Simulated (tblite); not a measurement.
## Geometry relaxation of C₂H₅OPSi

System: C₂H₅OPSi, SMILES O=C=PC[SiH3].
Method: GFN2-xTB geometry optimisation, gas phase (tblite 0.8.0).

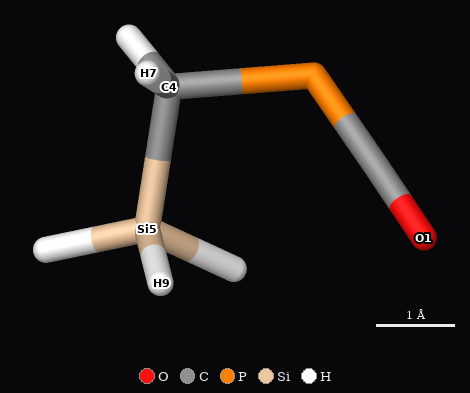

Fig. 1: The structure as given in the input (stick view, seen at a tilt; atoms are numbered from 1 in the order of the input).

## Input
```
{"job": {"kind": "relax", "xc": "GFN2-xTB", "basis": "xTB"}, "charge": 0, "multiplicity": 1}
O      2.922600    -0.926800     0.201700
C      2.184100    -0.058000    -0.217200
P      1.181200     1.115000    -0.747500
C     -0.543400     1.116000     0.004700
Si    -0.994800    -0.724100     0.025500
H     -1.270500     1.708100    -0.545700
H     -0.398500     1.433300     1.071200
H     -0.270600    -1.415600    -1.072200
H     -0.370500    -1.284500     1.252500
H     -2.430700    -0.958700     0.004600
```

The first line tells a small driver script what to run in tblite; the rest is the geometry in Å.

Machine: 1 CPU thread, shared host.

Run as:
```bash
OMP_NUM_THREADS=1 python <driver script> task.json out
```

## What the program printed
```
step      E/eV     max force
  0    -409.87217    3.995
  1    -409.88723    8.443
  2    -410.17165    1.134
  3    -410.25107    1.046
  4    -410.35174    1.031
  5    -410.37433    0.512
  6    -410.39767    0.499
  7    -410.40544    0.454
  8    -410.41877    0.392
  9    -410.42842    0.445
 10    -410.43872    0.337
 11    -410.44472    0.216
 12    -410.44998    0.251
 13    -410.45588    0.231
 14    -410.46256    0.204
 15    -410.46602    0.139
 16    -410.46714    0.106
 17    -410.46776    0.099
 18    -410.46865    0.111
 19    -410.46996    0.141
 20    -410.47130    0.129
 21    -410.47204    0.060
 22    -410.47230    0.047
 23    -410.47248    0.049
 24    -410.47279    0.085
 25    -410.47321    0.100
 26    -410.47357    0.071
 27    -410.47376    0.033
 28    -410.47387    0.032
 29    -410.47402    0.055
 30    -410.47431    0.081
 31    -410.47480    0.091
 32    -410.47555    0.082
 33    -410.47645    0.095
 34    -410.47728    0.090
 35    -410.47803    0.100
 36    -410.47887    0.088
 37    -410.47968    0.073
 38    -410.48056    0.087
 39    -410.48171    0.116
 40    -410.48319    0.131
 41    -410.48472    0.126
 42    -410.48586    0.067
 43    -410.48639    0.067
 44    -410.48671    0.064
 45    -410.48708    0.072
 46    -410.48760    0.150
 47    -410.48811    0.090
 48    -410.48863    0.032
 49    -410.48873    0.033
 50    -410.48932    0.055
 51    -410.48999    0.080
 52    -410.49101    0.107
 53    -410.49176    0.082
 54    -410.49226    0.058
 55    -410.49266    0.055
 56    -410.49333    0.076
 57    -410.49437    0.102
 58    -410.49477    0.168
 59    -410.49603    0.092
 60    -410.49641    0.039
 61    -410.49662    0.026
 62    -410.49670    0.042
 63    -410.49683    0.043
 64    -410.49697    0.044
 65    -410.49718    0.036
 66    -410.49745    0.040
 67    -410.49772    0.066
 68    -410.49789    0.072
 69    -410.49805    0.068
 70    -410.49825    0.032
 71    -410.49838    0.033
 72    -410.49845    0.067
 73    -410.49855    0.050
 74    -410.49868    0.040
 75    -410.49884    0.041
 76    -410.49913    0.060
 77    -410.49938    0.048
 78    -410.49956    0.034
 79    -410.49970    0.033
 80    -410.49986    0.045
 81    -410.50010    0.085
 82    -410.50049    0.117
 83    -410.50104    0.136
 84    -410.50151    0.151
 85    -410.50192    0.090
 86    -410.50217    0.044
 87    -410.50223    0.031
 88    -410.50225    0.034
 89    -410.50227    0.008
```

## Trajectory as extended XYZ (Å, eV, eV/Å), 21 of the 90 frames kept, from step=0 to step=89
```
10
Properties=species:S:1:pos:R:3:forces:R:3 step=0 energy=-409.87217
O     2.9226   -0.9268    0.2017   -1.9040   2.9440  -1.6100
C     2.1841   -0.0580   -0.2172    0.9720  -3.1700   2.2290
P     1.1812    1.1150   -0.7475    0.5360   1.4180  -1.1010
C    -0.5434    1.1160    0.0047    0.6170  -0.9140   1.3770
Si   -0.9948   -0.7241    0.0255    0.3680  -1.1080   0.1940
H    -1.2705    1.7081   -0.5457    0.6220   0.2770   0.0260
H    -0.3985    1.4333    1.0712   -0.4080   0.1930  -0.9980
H    -0.2706   -1.4156   -1.0722   -0.4460   0.1440   0.0960
H    -0.3705   -1.2845    1.2525   -0.2590   0.1470  -0.1870
H    -2.4307   -0.9587    0.0046   -0.0980   0.0690  -0.0260
10
Properties=species:S:1:pos:R:3:forces:R:3 step=4 energy=-410.35174
O     2.9084   -0.8571    0.1540   -0.7620   0.6560  -0.2300
C     2.0757   -0.0833   -0.1477    0.5040  -0.3340   0.1610
P     1.2354    1.1783   -0.7906   -0.4360   0.1030   0.3250
C    -0.4962    1.0498    0.0262    0.5030   0.0990  -0.0560
Si   -0.9847   -0.7907    0.0386   -0.0810   0.1250   0.0020
H    -1.1846    1.7007   -0.5220    0.3200  -0.1560  -0.1090
H    -0.4226    1.4637    1.0371    0.0780  -0.0600  -0.1650
H    -0.3045   -1.4159   -1.0802   -0.1120  -0.2060  -0.2680
H    -0.3846   -1.2874    1.2592    0.0200  -0.2330   0.3300
H    -2.4335   -0.9535    0.0028   -0.0360   0.0070   0.0090
10
Properties=species:S:1:pos:R:3:forces:R:3 step=9 energy=-410.42842
O     2.8644   -0.8257    0.1466   -0.1550   0.0770   0.0000
C     2.0530   -0.0414   -0.1484    0.1870  -0.0060   0.0070
P     1.2144    1.2293   -0.7598    0.3860   0.1670  -0.1450
C    -0.4499    1.0355    0.0294   -0.1740  -0.0880  -0.0160
Si   -0.9715   -0.8002    0.0496   -0.0390  -0.1940   0.0240
H    -1.1120    1.6706   -0.5580   -0.0730  -0.0320  -0.0250
H    -0.4007    1.4622    1.0271   -0.0290   0.0520   0.1250
H    -0.3537   -1.4509   -1.1148   -0.1500  -0.0050   0.0900
H    -0.4018   -1.3300    1.2982   -0.0980  -0.0440  -0.1050
H    -2.4333   -0.9447    0.0076    0.1450   0.0740   0.0440
10
Properties=species:S:1:pos:R:3:forces:R:3 step=13 energy=-410.45588
O     2.8255   -0.8190    0.1563    0.0950  -0.1570   0.0780
C     2.0742    0.0088   -0.1621   -0.0230   0.1530  -0.0490
P     1.2543    1.2966   -0.7570   -0.0860   0.0280   0.0540
C    -0.4367    1.0197    0.0297    0.2190   0.0250  -0.0680
Si   -0.9625   -0.8240    0.0600    0.0550   0.1850  -0.0180
H    -1.0915    1.6400   -0.5867   -0.0760  -0.0820   0.1390
H    -0.3934    1.4606    1.0315   -0.0990  -0.0550  -0.1730
H    -0.4145   -1.4810   -1.1218    0.0310  -0.0660  -0.0260
H    -0.4318   -1.3737    1.3049    0.0230  -0.0790   0.0090
H    -2.4147   -0.9232    0.0226   -0.1410   0.0500   0.0530
10
Properties=species:S:1:pos:R:3:forces:R:3 step=18 energy=-410.46865
O     2.8058   -0.8204    0.1659   -0.0350   0.0770  -0.0220
C     2.0942    0.0396   -0.1671    0.0170  -0.0520   0.0410
P     1.2726    1.3340   -0.7500    0.0500   0.0010  -0.0040
C    -0.4087    1.0116    0.0167   -0.0410  -0.0160  -0.0090
Si   -0.9566   -0.8194    0.0602   -0.0640  -0.0900  -0.0140
H    -1.0953    1.6116   -0.5812   -0.0200   0.0030  -0.0450
H    -0.4027    1.4528    1.0132    0.0150  -0.0010   0.0440
H    -0.4374   -1.5041   -1.1235    0.0150   0.0000   0.0220
H    -0.4421   -1.4056    1.3002    0.0180  -0.0030  -0.0520
H    -2.4210   -0.8954    0.0431    0.0470   0.0810   0.0400
10
Properties=species:S:1:pos:R:3:forces:R:3 step=22 energy=-410.47230
O     2.8009   -0.8126    0.1701    0.0140   0.0050   0.0130
C     2.0949    0.0514   -0.1610    0.0060  -0.0050   0.0040
P     1.2790    1.3497   -0.7407   -0.0130  -0.0220  -0.0150
C    -0.4075    1.0023    0.0097    0.0030   0.0150   0.0000
Si   -0.9610   -0.8281    0.0546    0.0200   0.0080   0.0060
H    -1.0983    1.5953   -0.5918    0.0120   0.0190  -0.0070
H    -0.3995    1.4431    1.0076   -0.0450  -0.0100   0.0070
H    -0.4376   -1.5188   -1.1219   -0.0300  -0.0050  -0.0170
H    -0.4374   -1.4238    1.2830    0.0230  -0.0200   0.0070
H    -2.4245   -0.8538    0.0679    0.0110   0.0160   0.0020
10
Properties=species:S:1:pos:R:3:forces:R:3 step=27 energy=-410.47376
O     2.8069   -0.8071    0.1778    0.0210  -0.0030   0.0180
C     2.0968    0.0525   -0.1561   -0.0040   0.0030   0.0000
P     1.2771    1.3449   -0.7435    0.0000  -0.0020   0.0180
C    -0.4091    1.0029    0.0074   -0.0070  -0.0160   0.0010
Si   -0.9558   -0.8296    0.0548   -0.0100   0.0050  -0.0040
H    -1.0946    1.5979   -0.5990    0.0000  -0.0120   0.0060
H    -0.4169    1.4367    1.0087    0.0160   0.0220  -0.0190
H    -0.4517   -1.5251   -1.1279   -0.0270   0.0090  -0.0080
H    -0.4245   -1.4376    1.2762    0.0090   0.0110  -0.0240
H    -2.4193   -0.8309    0.0790    0.0020  -0.0170   0.0120
10
Properties=species:S:1:pos:R:3:forces:R:3 step=31 energy=-410.47480
O     2.8199   -0.8013    0.1894   -0.0440   0.0620  -0.0210
C     2.0985    0.0482   -0.1498    0.0570  -0.0550   0.0450
P     1.2750    1.3381   -0.7375    0.0360  -0.0010  -0.0160
C    -0.4128    0.9992    0.0060    0.0330   0.0630  -0.0090
Si   -0.9575   -0.8284    0.0519   -0.0270  -0.0380  -0.0090
H    -1.0948    1.5950   -0.6013   -0.0290   0.0010  -0.0410
H    -0.4208    1.4423    1.0019    0.0060   0.0010   0.0430
H    -0.4704   -1.5241   -1.1361   -0.0160   0.0050  -0.0350
H    -0.4093   -1.4401    1.2605    0.0210  -0.0120   0.0250
H    -2.4188   -0.8244    0.0924   -0.0370  -0.0250   0.0170
10
Properties=species:S:1:pos:R:3:forces:R:3 step=36 energy=-410.47887
O     2.8688   -0.7708    0.2438    0.0180  -0.0530   0.0070
C     2.1172    0.0432   -0.1119   -0.0210   0.0810   0.0270
P     1.2881    1.3198   -0.7216   -0.0190  -0.0110  -0.0210
C    -0.4147    1.0009   -0.0031   -0.0170  -0.0560  -0.0210
Si   -0.9666   -0.8328    0.0420   -0.0060   0.0560   0.0230
H    -1.0934    1.5786   -0.6345    0.0480   0.0110  -0.0040
H    -0.4413    1.4622    0.9869    0.0010  -0.0600  -0.0340
H    -0.5830   -1.5207   -1.1908    0.0130   0.0520   0.0110
H    -0.3402   -1.4683    1.2039   -0.0240   0.0130  -0.0370
H    -2.4259   -0.8074    0.1627    0.0070  -0.0330   0.0470
10
Properties=species:S:1:pos:R:3:forces:R:3 step=40 energy=-410.48319
O     2.8977   -0.7584    0.2732   -0.0950   0.0890   0.0140
C     2.1310    0.0506   -0.0677    0.0810  -0.0720  -0.0240
P     1.2932    1.2994   -0.7218   -0.0140  -0.0140   0.0110
C    -0.4179    0.9954   -0.0179    0.0190   0.0110  -0.0160
Si   -0.9831   -0.8256    0.0371   -0.0290  -0.1200  -0.0400
H    -1.0837    1.5747   -0.6597    0.0200   0.0430   0.0060
H    -0.4479    1.4542    0.9713   -0.0130   0.0080  -0.0060
H    -0.6403   -1.4918   -1.2221   -0.0200   0.0530   0.0460
H    -0.3014   -1.4756    1.1589   -0.0310   0.0060  -0.0170
H    -2.4388   -0.8183    0.2263    0.0820  -0.0040   0.0270
10
Properties=species:S:1:pos:R:3:forces:R:3 step=44 energy=-410.48671
O     2.9345   -0.7241    0.3409    0.0030   0.0070   0.0440
C     2.1594    0.0644   -0.0240   -0.0540  -0.0200  -0.0280
P     1.3056    1.2839   -0.7107    0.0070   0.0100  -0.0200
C    -0.4170    0.9821   -0.0383    0.0050   0.0120  -0.0040
Si   -0.9972   -0.8378    0.0258    0.0230   0.0570   0.0010
H    -1.0615    1.5636   -0.7005   -0.0100  -0.0030  -0.0010
H    -0.4733    1.4551    0.9435    0.0180  -0.0170   0.0080
H    -0.7694   -1.4671   -1.2715    0.0190  -0.0090  -0.0250
H    -0.2431   -1.5107    1.0834   -0.0160  -0.0210  -0.0070
H    -2.4290   -0.8047    0.3289    0.0040  -0.0160   0.0320
10
Properties=species:S:1:pos:R:3:forces:R:3 step=49 energy=-410.48873
O     2.9431   -0.7045    0.3817   -0.0260  -0.0120   0.0140
C     2.1577    0.0591   -0.0133   -0.0040   0.0220   0.0140
P     1.3109    1.2748   -0.7153   -0.0090  -0.0140  -0.0270
C    -0.4155    0.9825   -0.0500    0.0010   0.0050   0.0050
Si   -1.0007   -0.8329    0.0176    0.0040  -0.0320  -0.0050
H    -1.0565    1.5639   -0.7155   -0.0120   0.0110   0.0170
H    -0.4750    1.4482    0.9346    0.0220   0.0250  -0.0020
H    -0.8091   -1.4501   -1.2928    0.0010   0.0010  -0.0020
H    -0.2273   -1.5267    1.0473    0.0140  -0.0110  -0.0080
H    -2.4188   -0.8097    0.3833    0.0080   0.0050  -0.0070
10
Properties=species:S:1:pos:R:3:forces:R:3 step=53 energy=-410.49176
O     2.9093   -0.6932    0.4434   -0.0640   0.0520  -0.0020
C     2.1421    0.0677    0.0076    0.0350  -0.0180  -0.0050
P     1.3038    1.2504   -0.7599    0.0040  -0.0250  -0.0060
C    -0.4142    0.9865   -0.0590   -0.0050  -0.0210   0.0180
Si   -0.9953   -0.8346    0.0074    0.0210   0.0090  -0.0150
H    -1.0664    1.5772   -0.7064    0.0210  -0.0300   0.0030
H    -0.4432    1.4567    0.9249    0.0070  -0.0210   0.0120
H    -0.8277   -1.4314   -1.3192   -0.0370   0.0300   0.0530
H    -0.2044   -1.5582    1.0035    0.0390   0.0200  -0.0130
H    -2.3951   -0.8165    0.4353   -0.0200   0.0050  -0.0450
10
Properties=species:S:1:pos:R:3:forces:R:3 step=58 energy=-410.49477
O     2.8779   -0.6448    0.5796   -0.0900   0.1230  -0.0700
C     2.1404    0.0873    0.0513    0.0390  -0.0560   0.0380
P     1.3024    1.1986   -0.8189    0.0520  -0.0480   0.0480
C    -0.4044    0.9774   -0.0698    0.0560   0.0280  -0.0260
Si   -0.9936   -0.8372   -0.0045   -0.0970  -0.0720   0.0930
H    -1.0523    1.5677   -0.7194   -0.0380  -0.0010   0.0010
H    -0.4117    1.4629    0.9065    0.0200  -0.0470   0.0100
H    -0.9727   -1.3729   -1.3653    0.0170  -0.0090   0.0280
H    -0.1127   -1.5996    0.8901   -0.0600   0.0670  -0.0830
H    -2.3644   -0.8348    0.5280    0.1020   0.0160  -0.0380
10
Properties=species:S:1:pos:R:3:forces:R:3 step=62 energy=-410.49670
O     2.8674   -0.6408    0.5832   -0.0170   0.0350  -0.0160
C     2.1340    0.0883    0.0479    0.0270  -0.0100   0.0180
P     1.3036    1.2022   -0.8234    0.0050  -0.0140   0.0040
C    -0.4001    0.9758   -0.0725   -0.0090  -0.0090  -0.0030
Si   -0.9970   -0.8375   -0.0013    0.0070  -0.0050  -0.0260
H    -1.0581    1.5631   -0.7155    0.0010   0.0160   0.0150
H    -0.4036    1.4524    0.9082    0.0120  -0.0140  -0.0030
H    -0.9600   -1.3776   -1.3593   -0.0150  -0.0130   0.0090
H    -0.1150   -1.5998    0.8829   -0.0130   0.0140   0.0040
H    -2.3622   -0.8216    0.5273    0.0010   0.0010  -0.0030
10
Properties=species:S:1:pos:R:3:forces:R:3 step=67 energy=-410.49772
O     2.8548   -0.5983    0.6602    0.0560  -0.0240   0.0260
C     2.1354    0.1039    0.0746   -0.0310   0.0320  -0.0120
P     1.3068    1.1703   -0.8548   -0.0110   0.0080  -0.0180
C    -0.3935    0.9661   -0.0870    0.0130   0.0130   0.0020
Si   -1.0027   -0.8423   -0.0182   -0.0170   0.0190   0.0050
H    -1.0508    1.5706   -0.7140    0.0030   0.0000   0.0020
H    -0.3768    1.4318    0.8983    0.0090  -0.0040   0.0090
H    -1.0457   -1.3610   -1.3828    0.0000  -0.0250  -0.0070
H    -0.0821   -1.6125    0.8169   -0.0050  -0.0170  -0.0030
H    -2.3364   -0.8240    0.5843   -0.0170   0.0000  -0.0050
10
Properties=species:S:1:pos:R:3:forces:R:3 step=71 energy=-410.49838
O     2.8731   -0.5955    0.6436    0.0110   0.0070   0.0120
C     2.1402    0.1070    0.0743    0.0100   0.0110  -0.0180
P     1.3073    1.1767   -0.8482    0.0000  -0.0070  -0.0070
C    -0.3933    0.9670   -0.0861   -0.0050  -0.0170   0.0030
Si   -1.0069   -0.8406   -0.0219    0.0050  -0.0150   0.0120
H    -1.0519    1.5742   -0.7090    0.0100   0.0100   0.0060
H    -0.3767    1.4229    0.9040    0.0010   0.0080  -0.0030
H    -1.0400   -1.3868   -1.3769    0.0070   0.0120   0.0010
H    -0.0974   -1.6068    0.8302   -0.0060  -0.0090  -0.0060
H    -2.3454   -0.8133    0.5676   -0.0330   0.0010  -0.0010
10
Properties=species:S:1:pos:R:3:forces:R:3 step=76 energy=-410.49913
O     2.8781   -0.5657    0.6759   -0.0020   0.0310  -0.0050
C     2.1468    0.1190    0.0826    0.0340  -0.0450   0.0210
P     1.3052    1.1525   -0.8711   -0.0220   0.0170  -0.0220
C    -0.3894    0.9602   -0.0880   -0.0020   0.0080   0.0080
Si   -1.0184   -0.8433   -0.0249   -0.0130   0.0250  -0.0060
H    -1.0438    1.5846   -0.6984   -0.0060  -0.0200  -0.0010
H    -0.3549    1.4106    0.9040    0.0060   0.0010   0.0040
H    -1.0698   -1.3817   -1.3814    0.0040   0.0050  -0.0230
H    -0.0914   -1.6126    0.8027   -0.0060  -0.0310   0.0240
H    -2.3535   -0.8190    0.5761    0.0080   0.0080   0.0000
10
Properties=species:S:1:pos:R:3:forces:R:3 step=80 energy=-410.49986
O     2.8842   -0.5385    0.6890    0.0270  -0.0130   0.0040
C     2.1507    0.1240    0.0749   -0.0230   0.0380  -0.0050
P     1.3002    1.1419   -0.8897    0.0070  -0.0250   0.0010
C    -0.3854    0.9583   -0.0843    0.0070  -0.0140  -0.0010
Si   -1.0250   -0.8427   -0.0270    0.0150  -0.0210   0.0010
H    -1.0409    1.5915   -0.6842   -0.0180  -0.0240   0.0020
H    -0.3354    1.4024    0.9099    0.0020  -0.0030   0.0030
H    -1.0661   -1.3896   -1.3820   -0.0050   0.0340  -0.0040
H    -0.1103   -1.6288    0.8032   -0.0230   0.0150   0.0070
H    -2.3631   -0.8138    0.5678    0.0120   0.0140  -0.0070
10
Properties=species:S:1:pos:R:3:forces:R:3 step=85 energy=-410.50192
O     2.9455   -0.4593    0.7103   -0.0450   0.0330  -0.0420
C     2.1818    0.1513    0.0776   -0.0060   0.0230  -0.0040
P     1.2912    1.0977   -0.9252    0.0330  -0.0580   0.0600
C    -0.3748    0.9351   -0.0758    0.0010   0.0220  -0.0040
Si   -1.0492   -0.8522   -0.0323    0.0030   0.0190   0.0080
H    -1.0386    1.5769   -0.6575    0.0050   0.0050   0.0060
H    -0.2979    1.3723    0.9202    0.0060  -0.0190  -0.0250
H    -1.0908   -1.3739   -1.3962   -0.0010  -0.0030  -0.0050
H    -0.1659   -1.6566    0.8100    0.0100  -0.0180   0.0080
H    -2.3925   -0.7867    0.5463   -0.0050  -0.0040  -0.0010
10
Properties=species:S:1:pos:R:3:forces:R:3 step=89 energy=-410.50227
O     2.9444   -0.4322    0.7325   -0.0020   0.0060  -0.0030
C     2.1827    0.1631    0.0840    0.0010  -0.0060   0.0010
P     1.2884    1.0761   -0.9431    0.0030   0.0000   0.0040
C    -0.3708    0.9308   -0.0782   -0.0010  -0.0010  -0.0020
Si   -1.0548   -0.8530   -0.0360    0.0030  -0.0030   0.0020
H    -1.0336    1.5837   -0.6478   -0.0020   0.0010  -0.0010
H    -0.2773    1.3581    0.9196    0.0010   0.0020   0.0000
H    -1.1081   -1.3691   -1.4025   -0.0020   0.0020   0.0080
H    -0.1680   -1.6666    0.7960   -0.0030  -0.0010  -0.0050
H    -2.3939   -0.7861    0.5530    0.0020  -0.0010  -0.0030
```

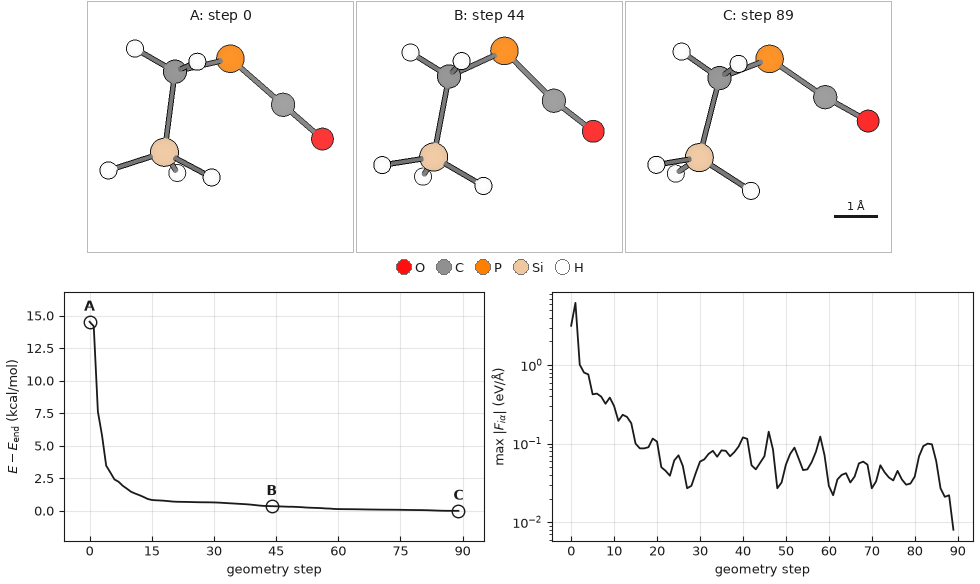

Fig. 2: Frames of the relaxation (ball-and-stick view, seen at a tilt) above the curves, on which the letters mark them (steps are counted from 0).

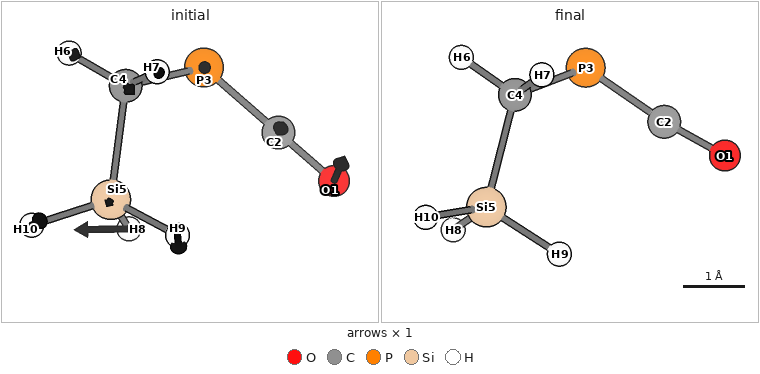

Fig. 3: Before (left) and after (right) the relaxation, at one scale (ball-and-stick view, seen at a tilt). The black arrows give the displacements, at true length. The atom that moves furthest after the best rigid fit is H8 (0.92 Å). Largest moves by element: H 0.92 Å, O 0.70 Å, C 0.36 Å, P 0.22 Å, Si 0.15 Å. Among the contacts that change: O1–C2 1.215 → 1.164 Å, C4–H7 1.122 → 1.089 Å, Si5–H8 1.486 → 1.462 Å, C4–Si5 1.895 → 1.911 Å. Among the angles that change: C2–P3–C4 115.7° → 98.7°, P3–C4–Si5 102.8° → 113.5°, P3–C4–H6 114.3° → 104.5°. The energy falls by 14.5 kcal/mol in 89 geometry steps. The largest force component goes from 3.2 to 0.008 eV/Å. (Atoms are counted from 1 in the order of the input.)

## Summary

```tsv
quantity	value
outcome	converged
total energy	−410.5023 eV
peak memory	0.18 GiB
```

Timing: the GFN2-xTB geometry optimisation behind this (10 atoms in its input) took 0.39 s of wall time on one thread of Intel Xeon Platinum 8488C. The machine was shared, so the time is rough.
